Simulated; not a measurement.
# Run report: C3H7NS, molecular dynamics (part 2 of 4)

C3H7NS; UKS B3LYP-D4/STO-3G. It belongs to a series of runs on one base structure; here: dynamics from the last frame of an earlier run.

Geometry of the input (Å):
```
C  -0.9669  0.4599  0.7722
C  0.3031  0.1575  -0.1286
N  1.3274  0.5815  0.8254
C  0.2599  -1.1270  -1.0353
S  0.1399  0.5615  -1.8737
H  -0.7204  1.3897  1.4922
H  -1.8178  0.7454  0.0621
H  -1.3057  -0.3491  1.2910
H  2.0473  1.2475  0.4967
H  0.7437  1.1796  1.4464
H  -0.9181  -1.6315  -0.9556
H  1.1421  -1.6380  -1.2598
```

## The program's output, continued
```
md step   127: t =    31.75 fs  T =   900.5 K  F+E_penalty+E_count = -15370.56312935 eV  E_kin = 1.396727 eV  (29 SCF iters, 3 dispersion substeps)
md step   128: t =    32.00 fs  T =   910.2 K  F+E_penalty+E_count = -15370.60026826 eV  E_kin = 1.411895 eV  (29 SCF iters, 3 dispersion substeps)
md step   129: t =    32.25 fs  T =   926.6 K  F+E_penalty+E_count = -15370.62499301 eV  E_kin = 1.437232 eV  (29 SCF iters)
md step   130: t =    32.50 fs  T =   928.3 K  F+E_penalty+E_count = -15370.63771855 eV  E_kin = 1.439943 eV  (29 SCF iters)
md step   131: t =    32.75 fs  T =   934.9 K  F+E_penalty+E_count = -15370.63999938 eV  E_kin = 1.450134 eV  (30 SCF iters)
md step   132: t =    33.00 fs  T =   922.4 K  F+E_penalty+E_count = -15370.63036510 eV  E_kin = 1.430697 eV  (29 SCF iters)
md step   133: t =    33.25 fs  T =   910.3 K  F+E_penalty+E_count = -15370.60899995 eV  E_kin = 1.411992 eV  (29 SCF iters)
md step   134: t =    33.50 fs  T =   871.8 K  F+E_penalty+E_count = -15370.57677943 eV  E_kin = 1.352328 eV  (29 SCF iters)
md step   135: t =    33.75 fs  T =   853.5 K  F+E_penalty+E_count = -15370.53498700 eV  E_kin = 1.323957 eV  (29 SCF iters)
md step   136: t =    34.00 fs  T =   834.9 K  F+E_penalty+E_count = -15370.48785763 eV  E_kin = 1.295088 eV  (28 SCF iters)
md step   137: t =    34.25 fs  T =   798.0 K  F+E_penalty+E_count = -15370.44136536 eV  E_kin = 1.237801 eV  (28 SCF iters)
md step   138: t =    34.50 fs  T =   763.7 K  F+E_penalty+E_count = -15370.40215843 eV  E_kin = 1.184617 eV  (28 SCF iters)
md step   139: t =    34.75 fs  T =   744.8 K  F+E_penalty+E_count = -15370.38192739 eV  E_kin = 1.155204 eV  (26 SCF iters)
md step   140: t =    35.00 fs  T =   755.1 K  F+E_penalty+E_count = -15370.39058749 eV  E_kin = 1.171324 eV  (29 SCF iters)
md step   141: t =    35.25 fs  T =   782.4 K  F+E_penalty+E_count = -15370.43219944 eV  E_kin = 1.213656 eV  (29 SCF iters)
md step   142: t =    35.50 fs  T =   839.0 K  F+E_penalty+E_count = -15370.50447811 eV  E_kin = 1.301322 eV  (29 SCF iters)
md step   143: t =    35.75 fs  T =   905.5 K  F+E_penalty+E_count = -15370.59895627 eV  E_kin = 1.404537 eV  (29 SCF iters)
md step   144: t =    36.00 fs  T =   971.9 K  F+E_penalty+E_count = -15370.70215657 eV  E_kin = 1.507516 eV  (29 SCF iters)
md step   145: t =    36.25 fs  T =  1032.1 K  F+E_penalty+E_count = -15370.79698032 eV  E_kin = 1.600848 eV  (29 SCF iters)
md step   146: t =    36.50 fs  T =  1083.8 K  F+E_penalty+E_count = -15370.87056291 eV  E_kin = 1.681119 eV  (29 SCF iters)
md step   147: t =    36.75 fs  T =  1086.4 K  F+E_penalty+E_count = -15370.91107780 eV  E_kin = 1.685086 eV  (29 SCF iters)
md step   148: t =    37.00 fs  T =  1085.0 K  F+E_penalty+E_count = -15370.91252656 eV  E_kin = 1.682928 eV  (28 SCF iters)
md step   149: t =    37.25 fs  T =  1075.7 K  F+E_penalty+E_count = -15370.87526971 eV  E_kin = 1.668537 eV  (28 SCF iters)
md step   150: t =    37.50 fs  T =  1015.7 K  F+E_penalty+E_count = -15370.80427401 eV  E_kin = 1.575484 eV  (28 SCF iters)
md step   151: t =    37.75 fs  T =   962.3 K  F+E_penalty+E_count = -15370.70973410 eV  E_kin = 1.492577 eV  (28 SCF iters)
md step   152: t =    38.00 fs  T =   896.8 K  F+E_penalty+E_count = -15370.60403602 eV  E_kin = 1.390985 eV  (28 SCF iters)
md step   153: t =    38.25 fs  T =   813.7 K  F+E_penalty+E_count = -15370.49992838 eV  E_kin = 1.262108 eV  (28 SCF iters)
md step   154: t =    38.50 fs  T =   749.0 K  F+E_penalty+E_count = -15370.40740620 eV  E_kin = 1.161844 eV  (28 SCF iters)
md step   155: t =    38.75 fs  T =   699.1 K  F+E_penalty+E_count = -15370.33400502 eV  E_kin = 1.084416 eV  (28 SCF iters)
md step   156: t =    39.00 fs  T =   673.5 K  F+E_penalty+E_count = -15370.28855840 eV  E_kin = 1.044639 eV  (28 SCF iters)
md step   157: t =    39.25 fs  T =   648.9 K  F+E_penalty+E_count = -15370.27321848 eV  E_kin = 1.006491 eV  (28 SCF iters)
md step   158: t =    39.50 fs  T =   648.0 K  F+E_penalty+E_count = -15370.28548394 eV  E_kin = 1.005153 eV  (26 SCF iters)
md step   159: t =    39.75 fs  T =   669.8 K  F+E_penalty+E_count = -15370.32241739 eV  E_kin = 1.038881 eV  (29 SCF iters)
md step   160: t =    40.00 fs  T =   702.1 K  F+E_penalty+E_count = -15370.37550864 eV  E_kin = 1.088974 eV  (29 SCF iters)
md step   161: t =    40.25 fs  T =   732.4 K  F+E_penalty+E_count = -15370.43612691 eV  E_kin = 1.136085 eV  (29 SCF iters)
md step   162: t =    40.50 fs  T =   761.9 K  F+E_penalty+E_count = -15370.49673955 eV  E_kin = 1.181725 eV  (29 SCF iters)
md step   163: t =    40.75 fs  T =   799.2 K  F+E_penalty+E_count = -15370.55324757 eV  E_kin = 1.239641 eV  (29 SCF iters)
md step   164: t =    41.00 fs  T =   831.5 K  F+E_penalty+E_count = -15370.60266347 eV  E_kin = 1.289770 eV  (29 SCF iters)
md step   165: t =    41.25 fs  T =   869.7 K  F+E_penalty+E_count = -15370.64082086 eV  E_kin = 1.348953 eV  (28 SCF iters)
md step   166: t =    41.50 fs  T =   871.6 K  F+E_penalty+E_count = -15370.66548654 eV  E_kin = 1.352002 eV  (28 SCF iters)
md step   167: t =    41.75 fs  T =   871.3 K  F+E_penalty+E_count = -15370.67710589 eV  E_kin = 1.351464 eV  (28 SCF iters)
md step   168: t =    42.00 fs  T =   868.1 K  F+E_penalty+E_count = -15370.67777848 eV  E_kin = 1.346481 eV  (28 SCF iters)
md step   169: t =    42.25 fs  T =   859.4 K  F+E_penalty+E_count = -15370.66918278 eV  E_kin = 1.333101 eV  (28 SCF iters)
md step   170: t =    42.50 fs  T =   858.7 K  F+E_penalty+E_count = -15370.65439889 eV  E_kin = 1.331986 eV  (28 SCF iters)
md step   171: t =    42.75 fs  T =   858.0 K  F+E_penalty+E_count = -15370.63550356 eV  E_kin = 1.330840 eV  (28 SCF iters)
md step   172: t =    43.00 fs  T =   856.2 K  F+E_penalty+E_count = -15370.61335664 eV  E_kin = 1.328079 eV  (28 SCF iters)
md step   173: t =    43.25 fs  T =   833.1 K  F+E_penalty+E_count = -15370.58969640 eV  E_kin = 1.292259 eV  (28 SCF iters)
md step   174: t =    43.50 fs  T =   816.7 K  F+E_penalty+E_count = -15370.56463459 eV  E_kin = 1.266824 eV  (28 SCF iters)
md step   175: t =    43.75 fs  T =   790.7 K  F+E_penalty+E_count = -15370.54010821 eV  E_kin = 1.226409 eV  (28 SCF iters)
md step   176: t =    44.00 fs  T =   776.7 K  F+E_penalty+E_count = -15370.52098856 eV  E_kin = 1.204702 eV  (28 SCF iters)
md step   177: t =    44.25 fs  T =   757.7 K  F+E_penalty+E_count = -15370.51306197 eV  E_kin = 1.175210 eV  (26 SCF iters)
md step   178: t =    44.50 fs  T =   760.9 K  F+E_penalty+E_count = -15370.52012555 eV  E_kin = 1.180286 eV  (28 SCF iters)
md step   179: t =    44.75 fs  T =   780.0 K  F+E_penalty+E_count = -15370.54583784 eV  E_kin = 1.209871 eV  (28 SCF iters)
md step   180: t =    45.00 fs  T =   810.2 K  F+E_penalty+E_count = -15370.59392136 eV  E_kin = 1.256664 eV  (28 SCF iters)
md step   181: t =    45.25 fs  T =   853.3 K  F+E_penalty+E_count = -15370.66212696 eV  E_kin = 1.323642 eV  (27 SCF iters)
md step   182: t =    45.50 fs  T =   893.6 K  F+E_penalty+E_count = -15370.74445037 eV  E_kin = 1.386154 eV  (28 SCF iters)
md step   183: t =    45.75 fs  T =   943.2 K  F+E_penalty+E_count = -15370.83003879 eV  E_kin = 1.463006 eV  (26 SCF iters)
md step   184: t =    46.00 fs  T =   999.3 K  F+E_penalty+E_count = -15370.90596145 eV  E_kin = 1.550003 eV  (26 SCF iters)
md step   185: t =    46.25 fs  T =  1033.3 K  F+E_penalty+E_count = -15370.95897468 eV  E_kin = 1.602781 eV  (27 SCF iters)
md step   186: t =    46.50 fs  T =  1048.5 K  F+E_penalty+E_count = -15370.98096149 eV  E_kin = 1.626310 eV  (26 SCF iters)
md step   187: t =    46.75 fs  T =  1031.5 K  F+E_penalty+E_count = -15370.96647971 eV  E_kin = 1.599919 eV  (27 SCF iters)
md step   188: t =    47.00 fs  T =  1004.2 K  F+E_penalty+E_count = -15370.91293666 eV  E_kin = 1.557688 eV  (27 SCF iters)
md step   189: t =    47.25 fs  T =   937.3 K  F+E_penalty+E_count = -15370.82573030 eV  E_kin = 1.453870 eV  (28 SCF iters)
md step   190: t =    47.50 fs  T =   868.1 K  F+E_penalty+E_count = -15370.71456281 eV  E_kin = 1.346597 eV  (28 SCF iters)
md step   191: t =    47.75 fs  T =   774.1 K  F+E_penalty+E_count = -15370.59070211 eV  E_kin = 1.200777 eV  (27 SCF iters)
md step   192: t =    48.00 fs  T =   699.4 K  F+E_penalty+E_count = -15370.46739869 eV  E_kin = 1.084893 eV  (27 SCF iters)
md step   193: t =    48.25 fs  T =   617.4 K  F+E_penalty+E_count = -15370.35603345 eV  E_kin = 0.957630 eV  (27 SCF iters)
md step   194: t =    48.50 fs  T =   557.2 K  F+E_penalty+E_count = -15370.26689330 eV  E_kin = 0.864312 eV  (23 SCF iters)
md step   195: t =    48.75 fs  T =   511.5 K  F+E_penalty+E_count = -15370.20840255 eV  E_kin = 0.793429 eV  (23 SCF iters)
md step   196: t =    49.00 fs  T =   501.9 K  F+E_penalty+E_count = -15370.18311981 eV  E_kin = 0.778547 eV  (23 SCF iters)
md step   197: t =    49.25 fs  T =   516.8 K  F+E_penalty+E_count = -15370.19088198 eV  E_kin = 0.801586 eV  (26 SCF iters)
md step   198: t =    49.50 fs  T =   556.7 K  F+E_penalty+E_count = -15370.22861203 eV  E_kin = 0.863481 eV  (22 SCF iters)
md step   199: t =    49.75 fs  T =   603.8 K  F+E_penalty+E_count = -15370.28803831 eV  E_kin = 0.936539 eV  (23 SCF iters)
md step   200: t =    50.00 fs  T =   655.2 K  F+E_penalty+E_count = -15370.35868977 eV  E_kin = 1.016309 eV  (22 SCF iters)
md step   201: t =    50.25 fs  T =   688.4 K  F+E_penalty+E_count = -15370.43056927 eV  E_kin = 1.067844 eV  (27 SCF iters)
md step   202: t =    50.50 fs  T =   722.2 K  F+E_penalty+E_count = -15370.49832991 eV  E_kin = 1.120169 eV  (27 SCF iters)
md step   203: t =    50.75 fs  T =   746.4 K  F+E_penalty+E_count = -15370.55837691 eV  E_kin = 1.157744 eV  (28 SCF iters)
md step   204: t =    51.00 fs  T =   769.4 K  F+E_penalty+E_count = -15370.60736090 eV  E_kin = 1.193434 eV  (27 SCF iters)
md step   205: t =    51.25 fs  T =   789.2 K  F+E_penalty+E_count = -15370.64536106 eV  E_kin = 1.224123 eV  (27 SCF iters)
md step   206: t =    51.50 fs  T =   804.9 K  F+E_penalty+E_count = -15370.67180776 eV  E_kin = 1.248534 eV  (27 SCF iters)
md step   207: t =    51.75 fs  T =   809.7 K  F+E_penalty+E_count = -15370.68619220 eV  E_kin = 1.255982 eV  (26 SCF iters)
md step   208: t =    52.00 fs  T =   804.1 K  F+E_penalty+E_count = -15370.69142888 eV  E_kin = 1.247307 eV  (26 SCF iters)
md step   209: t =    52.25 fs  T =   812.5 K  F+E_penalty+E_count = -15370.69122590 eV  E_kin = 1.260335 eV  (26 SCF iters)
md step   210: t =    52.50 fs  T =   806.3 K  F+E_penalty+E_count = -15370.68747453 eV  E_kin = 1.250663 eV  (27 SCF iters)
md step   211: t =    52.75 fs  T =   791.9 K  F+E_penalty+E_count = -15370.68064791 eV  E_kin = 1.228350 eV  (27 SCF iters)
md step   212: t =    53.00 fs  T =   790.9 K  F+E_penalty+E_count = -15370.67266415 eV  E_kin = 1.226773 eV  (27 SCF iters)
md step   213: t =    53.25 fs  T =   804.9 K  F+E_penalty+E_count = -15370.66572344 eV  E_kin = 1.248492 eV  (27 SCF iters)
md step   214: t =    53.50 fs  T =   808.9 K  F+E_penalty+E_count = -15370.66136109 eV  E_kin = 1.254726 eV  (27 SCF iters)
md step   215: t =    53.75 fs  T =   809.6 K  F+E_penalty+E_count = -15370.66143733 eV  E_kin = 1.255858 eV  (27 SCF iters)
md step   216: t =    54.00 fs  T =   833.1 K  F+E_penalty+E_count = -15370.66937809 eV  E_kin = 1.292221 eV  (27 SCF iters)
md step   217: t =    54.25 fs  T =   848.4 K  F+E_penalty+E_count = -15370.69069398 eV  E_kin = 1.315929 eV  (24 SCF iters)
md step   218: t =    54.50 fs  T =   876.4 K  F+E_penalty+E_count = -15370.73004473 eV  E_kin = 1.359364 eV  (27 SCF iters)
md step   219: t =    54.75 fs  T =   923.8 K  F+E_penalty+E_count = -15370.78944250 eV  E_kin = 1.432913 eV  (27 SCF iters)
md step   220: t =    55.00 fs  T =   986.4 K  F+E_penalty+E_count = -15370.86801943 eV  E_kin = 1.530049 eV  (27 SCF iters)
md step   221: t =    55.25 fs  T =  1053.6 K  F+E_penalty+E_count = -15370.96152084 eV  E_kin = 1.634270 eV  (27 SCF iters)
md step   222: t =    55.50 fs  T =  1123.6 K  F+E_penalty+E_count = -15371.06080253 eV  E_kin = 1.742853 eV  (27 SCF iters)
md step   223: t =    55.75 fs  T =  1181.8 K  F+E_penalty+E_count = -15371.15230358 eV  E_kin = 1.833075 eV  (27 SCF iters)
md step   224: t =    56.00 fs  T =  1233.9 K  F+E_penalty+E_count = -15371.22256835 eV  E_kin = 1.913851 eV  (27 SCF iters, 3 dispersion substeps)
md step   225: t =    56.25 fs  T =  1266.0 K  F+E_penalty+E_count = -15371.26100001 eV  E_kin = 1.963674 eV  (27 SCF iters, 3 dispersion substeps)
md step   226: t =    56.50 fs  T =  1268.7 K  F+E_penalty+E_count = -15371.25992469 eV  E_kin = 1.967851 eV  (27 SCF iters, 3 dispersion substeps)
md step   227: t =    56.75 fs  T =  1230.1 K  F+E_penalty+E_count = -15371.21746347 eV  E_kin = 1.908064 eV  (27 SCF iters, 3 dispersion substeps)
md step   228: t =    57.00 fs  T =  1177.6 K  F+E_penalty+E_count = -15371.13868670 eV  E_kin = 1.826590 eV  (27 SCF iters, 3 dispersion substeps)
md step   229: t =    57.25 fs  T =  1112.0 K  F+E_penalty+E_count = -15371.03226045 eV  E_kin = 1.724874 eV  (28 SCF iters, 3 dispersion substeps)
md step   230: t =    57.50 fs  T =  1026.7 K  F+E_penalty+E_count = -15370.91205861 eV  E_kin = 1.592592 eV  (28 SCF iters, 3 dispersion substeps)
md step   231: t =    57.75 fs  T =   953.6 K  F+E_penalty+E_count = -15370.79154157 eV  E_kin = 1.479193 eV  (29 SCF iters, 3 dispersion substeps)
md step   232: t =    58.00 fs  T =   882.8 K  F+E_penalty+E_count = -15370.68395650 eV  E_kin = 1.369272 eV  (29 SCF iters, 3 dispersion substeps)
md step   233: t =    58.25 fs  T =   840.2 K  F+E_penalty+E_count = -15370.60203961 eV  E_kin = 1.303217 eV  (29 SCF iters, 3 dispersion substeps)
md step   234: t =    58.50 fs  T =   812.8 K  F+E_penalty+E_count = -15370.55274471 eV  E_kin = 1.260707 eV  (23 SCF iters, 3 dispersion substeps)
md step   235: t =    58.75 fs  T =   817.5 K  F+E_penalty+E_count = -15370.53831746 eV  E_kin = 1.268049 eV  (25 SCF iters, 3 dispersion substeps)
md step   236: t =    59.00 fs  T =   828.2 K  F+E_penalty+E_count = -15370.55440662 eV  E_kin = 1.284675 eV  (23 SCF iters, 3 dispersion substeps)
md step   237: t =    59.25 fs  T =   860.9 K  F+E_penalty+E_count = -15370.59458103 eV  E_kin = 1.335315 eV  (24 SCF iters, 3 dispersion substeps)
md step   238: t =    59.50 fs  T =   919.1 K  F+E_penalty+E_count = -15370.65391954 eV  E_kin = 1.425569 eV  (24 SCF iters, 3 dispersion substeps)
md step   239: t =    59.75 fs  T =   961.9 K  F+E_penalty+E_count = -15370.72374280 eV  E_kin = 1.492086 eV  (29 SCF iters, 3 dispersion substeps)
md step   240: t =    60.00 fs  T =   993.0 K  F+E_penalty+E_count = -15370.79269600 eV  E_kin = 1.540241 eV  (29 SCF iters, 3 dispersion substeps)
md step   241: t =    60.25 fs  T =  1032.9 K  F+E_penalty+E_count = -15370.85367215 eV  E_kin = 1.602202 eV  (29 SCF iters, 3 dispersion substeps)
md step   242: t =    60.50 fs  T =  1056.3 K  F+E_penalty+E_count = -15370.90210050 eV  E_kin = 1.638413 eV  (29 SCF iters, 3 dispersion substeps)
md step   243: t =    60.75 fs  T =  1079.9 K  F+E_penalty+E_count = -15370.93481409 eV  E_kin = 1.675067 eV  (29 SCF iters, 3 dispersion substeps)
md step   244: t =    61.00 fs  T =  1096.6 K  F+E_penalty+E_count = -15370.94990625 eV  E_kin = 1.701013 eV  (29 SCF iters, 3 dispersion substeps)
md step   245: t =    61.25 fs  T =  1099.5 K  F+E_penalty+E_count = -15370.94661142 eV  E_kin = 1.705434 eV  (29 SCF iters, 3 dispersion substeps)
md step   246: t =    61.50 fs  T =  1087.8 K  F+E_penalty+E_count = -15370.92679638 eV  E_kin = 1.687374 eV  (29 SCF iters, 3 dispersion substeps)
md step   247: t =    61.75 fs  T =  1060.4 K  F+E_penalty+E_count = -15370.89325870 eV  E_kin = 1.644789 eV  (29 SCF iters, 3 dispersion substeps)
md step   248: t =    62.00 fs  T =  1046.1 K  F+E_penalty+E_count = -15370.84781476 eV  E_kin = 1.622561 eV  (29 SCF iters, 3 dispersion substeps)
md step   249: t =    62.25 fs  T =  1014.0 K  F+E_penalty+E_count = -15370.79441255 eV  E_kin = 1.572812 eV  (29 SCF iters, 3 dispersion substeps)
md step   250: t =    62.50 fs  T =   975.5 K  F+E_penalty+E_count = -15370.73832785 eV  E_kin = 1.513122 eV  (29 SCF iters, 3 dispersion substeps)
md step   251: t =    62.75 fs  T =   937.3 K  F+E_penalty+E_count = -15370.68492363 eV  E_kin = 1.453896 eV  (29 SCF iters, 3 dispersion substeps)
md step   252: t =    63.00 fs  T =   906.7 K  F+E_penalty+E_count = -15370.63768783 eV  E_kin = 1.406342 eV  (29 SCF iters, 3 dispersion substeps)
md step   253: t =    63.25 fs  T =   869.1 K  F+E_penalty+E_count = -15370.59961973 eV  E_kin = 1.348044 eV  (25 SCF iters, 3 dispersion substeps)
md step   254: t =    63.50 fs  T =   845.8 K  F+E_penalty+E_count = -15370.57509235 eV  E_kin = 1.311935 eV  (29 SCF iters, 3 dispersion substeps)
md step   255: t =    63.75 fs  T =   848.5 K  F+E_penalty+E_count = -15370.56628830 eV  E_kin = 1.316137 eV  (30 SCF iters, 3 dispersion substeps)
md step   256: t =    64.00 fs  T =   857.4 K  F+E_penalty+E_count = -15370.57419653 eV  E_kin = 1.329985 eV  (24 SCF iters, 3 dispersion substeps)
md step   257: t =    64.25 fs  T =   887.8 K  F+E_penalty+E_count = -15370.60254575 eV  E_kin = 1.377080 eV  (24 SCF iters, 3 dispersion substeps)
md step   258: t =    64.50 fs  T =   926.5 K  F+E_penalty+E_count = -15370.65196737 eV  E_kin = 1.437165 eV  (23 SCF iters, 3 dispersion substeps)
md step   259: t =    64.75 fs  T =   956.3 K  F+E_penalty+E_count = -15370.71925599 eV  E_kin = 1.483343 eV  (29 SCF iters, 3 dispersion substeps)
md step   260: t =    65.00 fs  T =  1013.3 K  F+E_penalty+E_count = -15370.79935488 eV  E_kin = 1.571685 eV  (29 SCF iters, 3 dispersion substeps)
md step   261: t =    65.25 fs  T =  1059.8 K  F+E_penalty+E_count = -15370.87921188 eV  E_kin = 1.643914 eV  (29 SCF iters, 3 dispersion substeps)
md step   262: t =    65.50 fs  T =  1091.4 K  F+E_penalty+E_count = -15370.94442533 eV  E_kin = 1.692817 eV  (29 SCF iters, 3 dispersion substeps)
md step   263: t =    65.75 fs  T =  1117.5 K  F+E_penalty+E_count = -15370.98278921 eV  E_kin = 1.733331 eV  (29 SCF iters, 3 dispersion substeps)
these checks for a lower state are left out or cut short: starts, cluster_reference, orbital_swaps, neighbouring_geometries, increment
531 factors; integrals over basis functions are off by at most 1.9e-5 eV
mean field -15370.56523497 eV, -564.8578538418 hartree, gradient 2.2e-5 eV, S^2 0.000000; 0 other end points of the search recorded, 0 dependent functions left out
the calculation of the forces begins
reference -15370.56542737 eV, -564.8578609123 hartree; 24, 24 occupied and 12, 12 virtual orbitals, 531 factors
531 factors; integrals over basis functions are off by at most 1.9e-5 eV
mean field evaluation 2016: about -15370.5652 eV, gradient 2.6e-5 eV
mean field -15370.56523497 eV, -564.8578538418 hartree, gradient 2.2e-5 eV, S^2 0.000000; 1 other end points of the search recorded, 0 dependent functions left out
the calculation of the forces begins
reference -15370.56542737 eV, -564.8578609123 hartree; 24, 24 occupied and 12, 12 virtual orbitals, 531 factors
md step   264: t =    66.00 fs  T =  1135.7 K  F+E_penalty+E_count = -15370.98549055 eV  E_kin = 1.761549 eV  (25 SCF iters, 3 dispersion substeps)
```

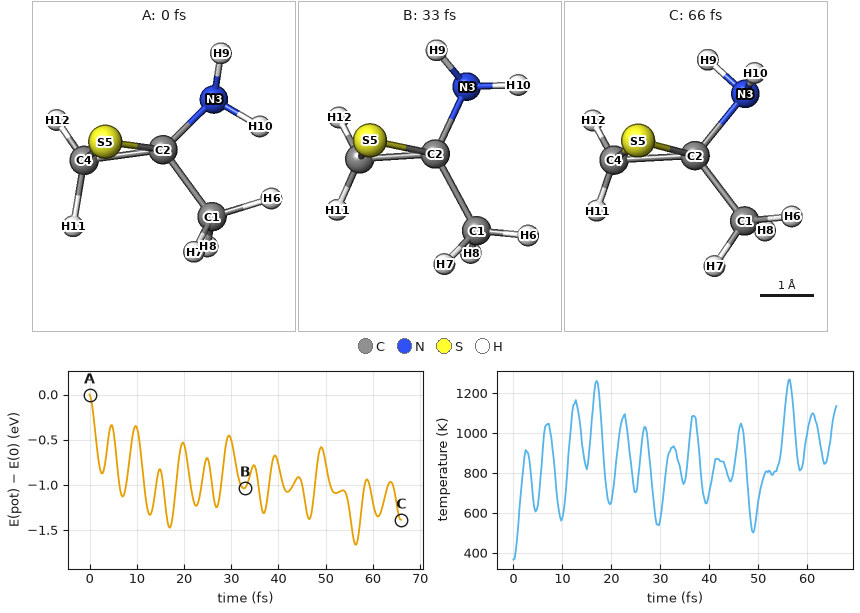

Fig. 1: Frames of the molecular dynamics (ball-and-stick, seen on its broad side) above the curves, on which the letters mark them. The trajectory kept here has 265 frames over 66 fs. The temperature starts at 367 K, ranges from 367 to 1269 K and averages 884 K over the second half. The potential energy ends 1.384 eV below its first value. After an unweighted best fit of the last frame on the first, the root-mean-square displacement is 0.58 Å, and H10 has moved furthest (1.13 Å).

The B3LYP-D4/STO-3G dynamics run behind this (12 atoms in its input) took 11 min on one thread (processor not recorded). The command was `dft run input.yaml --threads 1 --pin off --max-ram 2048MiB --backend cpu --events-out ev --progress --plain --runs-dir out`. The program was a development build.
